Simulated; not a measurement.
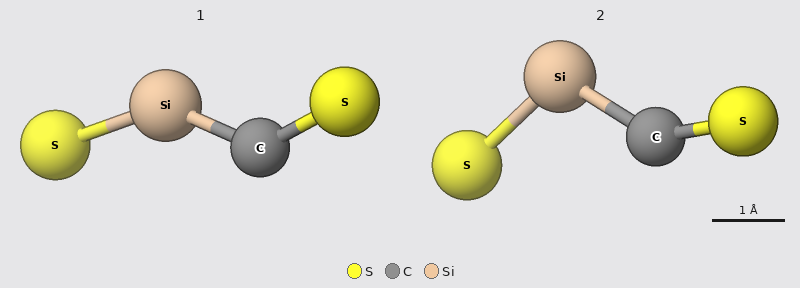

Two geometries of SiCS₂, drawn at one scale. One is the start of a relaxation, the other its converged end. The picture is a ball-and-stick view, seen from a free direction.

Computed with RKS B3LYP-D4/def2-SVP. Settings: no spin polarisation; force threshold 0.02 eV/Å; at most 40 steps.

**Which of the two is the end point?**

Structure 2 is the relaxed one. The run prepares the start of a later molecular dynamics calculation, from a guessed geometry. The Si atom moves most after the best rigid fit: 0.43 Å. By element the largest moves are Si 0.43 Å, S 0.36 Å, C 0.17 Å. Among the contacts that change: C–Si 1.816 → 1.955 Å, C–S 1.589 → 1.547 Å. Bond angles that change, for instance: C–Si–S 144.9° → 115.7°, S–C–Si 137.3° → 146.5°. The energy falls by 34.9 kJ/mol in 6 accepted moves (7 points after the start). The largest force component goes from 1.1 to 0.017 eV/Å. The line search rejected the trial step at point 4 of the run, counted from 0. The run took 12 s on 1 thread of Arm Neoverse V1, on a shared host, peak memory 0.12 GiB.
